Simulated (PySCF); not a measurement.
# Geometry relaxation, with input and output: C2Cl4In2N2S2 (part 1 of 2)

The run: geometry relaxation of C2Cl4In2N2S2. Method and program: PBE0-D3(BJ)/def2-SVP geometry optimisation, gas phase (PySCF 2.14.0).

It belongs to a series of runs on one base structure; here: bridge NCS.

Figures and captions count atoms from 1; PySCF's output counts them from 0.

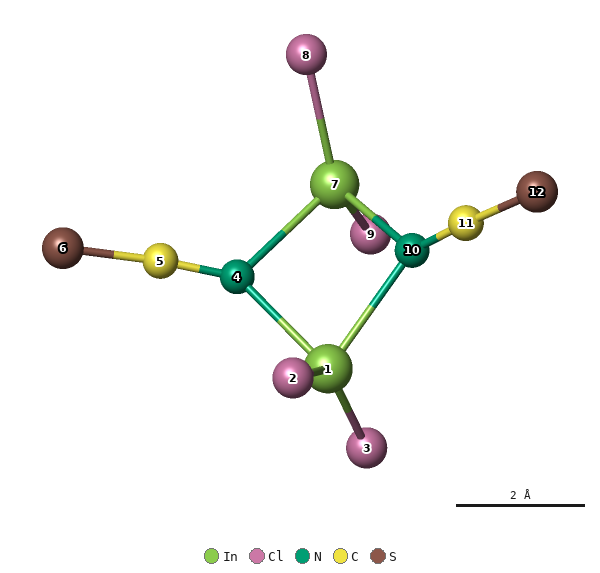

Fig. 1: The structure as given in the input (ball-and-stick view, seen at a tilt; atoms are numbered from 1 in the order of the input). Sticks mark near contacts.

## Input
```
{"job": {"xc": "PBE0", "basis": "def2-SVP", "d3": "d3bj", "grid": 1, "maxiter": 40, "shake": 0.03, "kind": "geom"}, "charge": 0, "multiplicity": 1}
In     1.663080    -0.260210     0.541150
Cl     2.251530     1.644730     1.665780
Cl     2.481040    -2.166870    -0.079320
N     -0.368260    -0.646600     1.219200
C     -0.987650    -0.584460     2.291550
S     -1.639110    -0.451570     3.716910
In    -1.319090    -0.629670    -0.823590
Cl    -3.010310     0.883970    -0.790060
Cl    -1.027320    -2.673970    -1.630510
N      0.492800     0.543290    -1.241780
C      0.652310     1.509500    -1.950040
S      0.926440     2.749110    -2.868290
```

The first line tells a small driver script what to run in PySCF; the rest is the geometry in Å.

Hardware: 1 CPU thread, shared host.

Launched with:
```bash
OMP_NUM_THREADS=1 python <driver script> task.json out
```

## Log
```
step   0  E = -3201.39042958  max force = 0.052439
step   1  E = -3201.40707397  max force = 0.008714
step   2  E = -3201.40890352  max force = 0.005575
step   3  E = -3201.40984905  max force = 0.007953
step   4  E = -3201.41091389  max force = 0.003557
step   5  E = -3201.41123938  max force = 0.002530
step   6  E = -3201.41151687  max force = 0.001897
step   7  E = -3201.41165861  max force = 0.001486
step   8  E = -3201.41217939  max force = 0.001799
step   9  E = -3201.41237838  max force = 0.002191
step  10  E = -3201.41256360  max force = 0.001813
step  11  E = -3201.41193989  max force = 0.002618
step  12  E = -3201.41241622  max force = 0.002127
step  13  E = -3201.41248142  max force = 0.001459
step  14  E = -3201.41242003  max force = 0.001604
step  15  E = -3201.41241663  max force = 0.001270
step  16  E = -3201.41245619  max force = 0.000609
step  17  E = -3201.41250324  max force = 0.001276
step  18  E = -3201.41254092  max force = 0.001260
step  19  E = -3201.41255719  max force = 0.001221
step  20  E = -3201.41255323  max force = 0.000636
step  21  E = -3201.41255384  max force = 0.000438
step  22  E = -3201.41255628  max force = 0.000376
optimisation converged
```

## Trajectory as extended XYZ (Å, eV, eV/Å), 23 frames, from step=0 to step=22
```
12
Properties=species:S:1:pos:R:3:forces:R:3 step=0 energy=-87114.27078
In    1.6631   -0.2602    0.5412   -1.2643   2.6349   0.4769
Cl    2.2515    1.6447    1.6658    0.2935   0.4123   0.3178
Cl    2.4810   -2.1669   -0.0793    1.3239  -2.6965  -0.8435
N    -0.3683   -0.6466    1.2192   -1.7156  -0.1689   1.3906
C    -0.9877   -0.5845    2.2915    1.2829   0.1708  -0.7741
S    -1.6391   -0.4516    3.7169    0.0523  -0.1486  -0.6845
In   -1.3191   -0.6297   -0.8236    0.3224   1.2658   0.8083
Cl   -3.0103    0.8840   -0.7901   -0.6781   0.5030  -0.0418
Cl   -1.0273   -2.6740   -1.6305    0.0819  -1.8044  -0.7751
N     0.4928    0.5433   -1.2418    0.0128  -0.7125   0.5299
C     0.6523    1.5095   -1.9500    0.4102   0.6378  -0.4889
S     0.9264    2.7491   -2.8683   -0.1218  -0.0935   0.0844
12
Properties=species:S:1:pos:R:3:forces:R:3 step=1 energy=-87114.72370
In    1.6645   -0.2104    0.5666   -0.2142   0.3028  -0.1000
Cl    2.3522    1.6919    1.7199    0.1020  -0.1026  -0.0036
Cl    2.6069   -2.2321   -0.0665    0.0942   0.0372   0.0630
N    -0.4029   -0.6308    1.2222   -0.2202  -0.1121  -0.4481
C    -1.0030   -0.5810    2.2799    0.2436   0.0774   0.3443
S    -1.7128   -0.4985    3.6677   -0.1021  -0.0424  -0.0617
In   -1.3496   -0.5941   -0.8164    0.1235   0.0552   0.1074
Cl   -3.0943    0.9419   -0.8035    0.0447  -0.0894  -0.0447
Cl   -1.0896   -2.7465   -1.6641   -0.1826   0.1042  -0.0229
N     0.5097    0.5431   -1.2237   -0.0112  -0.3901   0.3092
C     0.6886    1.5026   -1.9487    0.1876   0.2854  -0.2400
S     0.9457    2.7312   -2.8822   -0.0653  -0.1256   0.0971
12
Properties=species:S:1:pos:R:3:forces:R:3 step=2 energy=-87114.77348
In    1.6568   -0.1833    0.5758   -0.1085   0.0727  -0.0686
Cl    2.4295    1.6817    1.7341    0.0864  -0.0834  -0.0248
Cl    2.6533   -2.1997   -0.0222    0.0503   0.1064   0.0979
N    -0.4185   -0.6258    1.2101   -0.0787  -0.0174  -0.2867
C    -1.0087   -0.5913    2.2747    0.0800  -0.0097   0.2333
S    -1.7480   -0.5487    3.6477   -0.0472  -0.0100  -0.0066
In   -1.3684   -0.5632   -0.8127    0.1120  -0.0567   0.0561
Cl   -3.1031    0.9794   -0.8185    0.0261  -0.0469  -0.0287
Cl   -1.1718   -2.7195   -1.6701   -0.1860   0.1318  -0.0063
N     0.5170    0.5260   -1.2127    0.0204  -0.1324   0.1078
C     0.7116    1.4746   -1.9527    0.0656   0.0961  -0.1073
S     0.9658    2.6871   -2.9025   -0.0206  -0.0505   0.0338
12
Properties=species:S:1:pos:R:3:forces:R:3 step=3 energy=-87114.79921
In    1.6406   -0.1205    0.5986    0.0494  -0.4089   0.0182
Cl    2.7137    1.6107    1.7163   -0.1629   0.0551  -0.0579
Cl    2.7977   -2.1093    0.1656   -0.1239   0.2209   0.0987
N    -0.4641   -0.6053    1.1859    0.2698   0.2262   0.2490
C    -1.0189   -0.6253    2.2745   -0.2193  -0.2114  -0.1994
S    -1.8121   -0.7029    3.6134    0.1008   0.0555   0.1221
In   -1.4429   -0.4516   -0.7874    0.1494  -0.1795  -0.0300
Cl   -3.0999    1.1621   -0.8462   -0.0244   0.0305   0.0397
Cl   -1.5285   -2.5980   -1.6700   -0.0203   0.0524  -0.0066
N     0.5302    0.4683   -1.1987    0.0903   0.3578  -0.3292
C     0.7709    1.3696   -1.9939   -0.2119  -0.3034   0.2244
S     1.0287    2.5194   -3.0069    0.1030   0.1049  -0.1291
12
Properties=species:S:1:pos:R:3:forces:R:3 step=4 energy=-87114.82819
In    1.6314   -0.1252    0.5930   -0.0051  -0.1829  -0.0223
Cl    2.5830    1.6711    1.7120   -0.0272   0.0118  -0.0502
Cl    2.7617   -2.1110    0.1436   -0.0095   0.1130   0.0877
N    -0.4505   -0.6132    1.1986    0.0484   0.1432   0.0672
C    -1.0096   -0.6277    2.2844   -0.0684  -0.1261  -0.0558
S    -1.7609   -0.6762    3.6498    0.0497   0.0274   0.0181
In   -1.4197   -0.4928   -0.7951    0.1267  -0.0677   0.0226
Cl   -3.0943    1.1070   -0.8232   -0.0119  -0.0035   0.0066
Cl   -1.4375   -2.6392   -1.6763   -0.0637   0.0524   0.0044
N     0.5251    0.4845   -1.2188    0.0036   0.1437  -0.1046
C     0.7553    1.3920   -2.0055   -0.0718  -0.1341   0.0670
S     1.0314    2.5480   -3.0116    0.0293   0.0228  -0.0408
12
Properties=species:S:1:pos:R:3:forces:R:3 step=5 energy=-87114.83704
In    1.6188   -0.1035    0.5927   -0.0006  -0.1117  -0.0240
Cl    2.5551    1.7208    1.6705   -0.0003   0.0498  -0.0022
Cl    2.7819   -2.0741    0.2031    0.0070   0.0359   0.0288
N    -0.4499   -0.6061    1.2056    0.0016   0.1301   0.0240
C    -0.9993   -0.6373    2.2958   -0.0255  -0.1066  -0.0059
S    -1.7222   -0.7023    3.6755    0.0274   0.0207  -0.0005
In   -1.4226   -0.4957   -0.7859    0.0893  -0.0010   0.0261
Cl   -3.0894    1.1129   -0.8074   -0.0161  -0.0072   0.0044
Cl   -1.4755   -2.6393   -1.6617   -0.0356  -0.0089  -0.0157
N     0.5191    0.4754   -1.2348   -0.0431   0.0625  -0.0249
C     0.7528    1.3663   -2.0376   -0.0074  -0.0574   0.0025
S     1.0468    2.5002   -3.0649    0.0033  -0.0063  -0.0126
12
Properties=species:S:1:pos:R:3:forces:R:3 step=6 energy=-87114.84459
In    1.6057   -0.0644    0.5893    0.0291   0.0318   0.0121
Cl    2.5187    1.8042    1.6142   -0.0047   0.0333   0.0208
Cl    2.8131   -2.0118    0.2690    0.0260  -0.0718  -0.0466
N    -0.4450   -0.5882    1.2192   -0.0517   0.0976  -0.0096
C    -0.9755   -0.6518    2.3174    0.0402  -0.0623   0.0192
S    -1.6552   -0.7468    3.7165   -0.0079   0.0068  -0.0057
In   -1.4288   -0.4969   -0.7666    0.0207   0.0254   0.0203
Cl   -3.0991    1.1096   -0.7754   -0.0075  -0.0023  -0.0016
Cl   -1.5239   -2.6406   -1.6359   -0.0048  -0.0395  -0.0218
N     0.5039    0.4644   -1.2545   -0.0786  -0.0100   0.0743
C     0.7429    1.3245   -2.0873    0.0621   0.0071  -0.0716
S     1.0588    2.4152   -3.1547   -0.0228  -0.0160   0.0102
12
Properties=species:S:1:pos:R:3:forces:R:3 step=7 energy=-87114.84845
In    1.6081   -0.0537    0.5856    0.0391   0.0419   0.0175
Cl    2.5098    1.8264    1.6043   -0.0068   0.0063   0.0099
Cl    2.8173   -2.0013    0.2614    0.0122  -0.0443  -0.0370
N    -0.4395   -0.5777    1.2263   -0.0487   0.0764  -0.0123
C    -0.9617   -0.6547    2.3276    0.0438  -0.0438   0.0112
S    -1.6306   -0.7616    3.7309   -0.0117  -0.0004  -0.0030
In   -1.4315   -0.4933   -0.7555   -0.0021   0.0028   0.0140
Cl   -3.1076    1.1077   -0.7608   -0.0028   0.0008  -0.0038
Cl   -1.5332   -2.6387   -1.6242   -0.0007  -0.0231  -0.0125
N     0.4961    0.4652   -1.2565   -0.0557   0.0012   0.0752
C     0.7360    1.3128   -2.1019    0.0542  -0.0077  -0.0674
S     1.0522    2.3862   -3.1864   -0.0207  -0.0102   0.0081
12
Properties=species:S:1:pos:R:3:forces:R:3 step=8 energy=-87114.86262
In    1.6194    0.0183    0.5714    0.0318   0.0303   0.0053
Cl    2.4776    1.9408    1.5588   -0.0090  -0.0460  -0.0159
Cl    2.8439   -1.9250    0.2302   -0.0427   0.0511   0.0045
N    -0.4132   -0.5140    1.2636    0.0088  -0.0004  -0.0277
C    -0.8853   -0.6723    2.3785    0.0073   0.0124  -0.0041
S    -1.4975   -0.8667    3.7980   -0.0072  -0.0196   0.0090
In   -1.4524   -0.4641   -0.6922   -0.0925  -0.0839  -0.0146
Cl   -3.1513    1.1157   -0.6939    0.0230   0.0118   0.0015
Cl   -1.5972   -2.6179   -1.5528    0.0219   0.0307   0.0201
N     0.4554    0.4703   -1.2620    0.0701   0.0884   0.0361
C     0.7020    1.2348   -2.1825   -0.0119  -0.0919  -0.0044
S     1.0142    2.1975   -3.3662    0.0003   0.0171  -0.0097
12
Properties=species:S:1:pos:R:3:forces:R:3 step=9 energy=-87114.86804
In    1.6204    0.0748    0.5646    0.0085   0.0361  -0.0034
Cl    2.4499    2.0221    1.5276   -0.0060  -0.0360  -0.0167
Cl    2.8584   -1.8599    0.2223   -0.0422   0.0464   0.0145
N    -0.3997   -0.4717    1.2854    0.0251  -0.0332  -0.0161
C    -0.8366   -0.6857    2.4055   -0.0112   0.0266  -0.0037
S    -1.4058   -0.9476    3.8321    0.0007  -0.0229   0.0070
In   -1.4674   -0.4466   -0.6525   -0.1127  -0.0936  -0.0285
Cl   -3.1716    1.1287   -0.6534    0.0311   0.0117   0.0054
Cl   -1.6365   -2.6048   -1.5025    0.0315   0.0348   0.0272
N     0.4315    0.4755   -1.2645    0.0974   0.0965   0.0276
C     0.6813    1.1758   -2.2338   -0.0298  -0.0892  -0.0018
S     0.9917    2.0567   -3.4799    0.0076   0.0229  -0.0115
12
Properties=species:S:1:pos:R:3:forces:R:3 step=10 energy=-87114.87308
In    1.6102    0.2064    0.5505   -0.0369   0.0728  -0.0160
Cl    2.3655    2.2112    1.4510   -0.0089  -0.0078  -0.0341
Cl    2.8808   -1.7061    0.2205   -0.0080  -0.0018   0.0186
N    -0.3778   -0.3848    1.3290    0.0391  -0.0830   0.0050
C    -0.7325   -0.7143    2.4503   -0.0189   0.0292   0.0148
S    -1.1923   -1.1237    3.8818    0.0034  -0.0076  -0.0042
In   -1.4978   -0.4185   -0.5751   -0.0932  -0.0568  -0.0473
Cl   -3.2034    1.1557   -0.5755    0.0346   0.0110   0.0114
Cl   -1.7003   -2.5874   -1.3926    0.0434   0.0248   0.0324
N     0.3833    0.4909   -1.2715    0.0677   0.0495   0.0351
C     0.6358    1.0442   -2.3301   -0.0387  -0.0474  -0.0111
S     0.9439    1.7437   -3.6875    0.0164   0.0171  -0.0047
12
Properties=species:S:1:pos:R:3:forces:R:3 step=11 energy=-87114.85610
In    1.5642    0.4537    0.5066   -0.0752   0.1239  -0.0070
Cl    2.1486    2.5738    1.2450    0.0518  -0.0459  -0.0308
Cl    2.9068   -1.4108    0.2202    0.0788  -0.0828   0.0254
N    -0.3467   -0.2298    1.4064    0.0715  -0.1346  -0.0416
C    -0.5190   -0.7421    2.5022   -0.0205   0.0424   0.0321
S    -0.7321   -1.3832    3.9064   -0.0230   0.0208  -0.0036
In   -1.5498   -0.3832   -0.4385   -0.0856   0.0428  -0.0602
Cl   -3.2512    1.1957   -0.4453    0.0214   0.0113   0.0279
Cl   -1.7884   -2.5756   -1.1766    0.0374  -0.0004   0.0416
N     0.2848    0.5120   -1.2884   -0.0623  -0.0519   0.0926
C     0.5405    0.7778   -2.4508    0.0068   0.0780  -0.1086
S     0.8577    1.1288   -3.9362   -0.0011  -0.0035   0.0324
12
Properties=species:S:1:pos:R:3:forces:R:3 step=12 energy=-87114.86907
In    1.5876    0.3347    0.5298   -0.0593   0.0908  -0.0046
Cl    2.2560    2.4044    1.3392    0.0073  -0.0141  -0.0431
Cl    2.8952   -1.5534    0.2261    0.0423  -0.0557   0.0183
N    -0.3607   -0.3105    1.3692    0.0473  -0.1094  -0.0025
C    -0.6310   -0.7323    2.4834    0.0012   0.0303   0.0083
S    -0.9744   -1.2615    3.9083   -0.0138   0.0145   0.0006
In   -1.5234   -0.4083   -0.5060   -0.0616   0.0164  -0.0454
Cl   -3.2214    1.1737   -0.5091    0.0212   0.0057   0.0200
Cl   -1.7373   -2.5901   -1.2796    0.0413   0.0032   0.0315
N     0.3347    0.5014   -1.2798   -0.0260  -0.0184   0.0532
C     0.5879    0.9138   -2.3998   -0.0062   0.0405  -0.0524
S     0.9022    1.4453   -3.8308    0.0062  -0.0039   0.0163
```

Time and hardware: the PBE0-D3(BJ)/def2-SVP geometry optimisation behind this (12 atoms in its input) took 21 min on one thread of Arm Neoverse V1, with a peak memory of 1.5 GiB. The machine was shared with other jobs, which can slow a run.
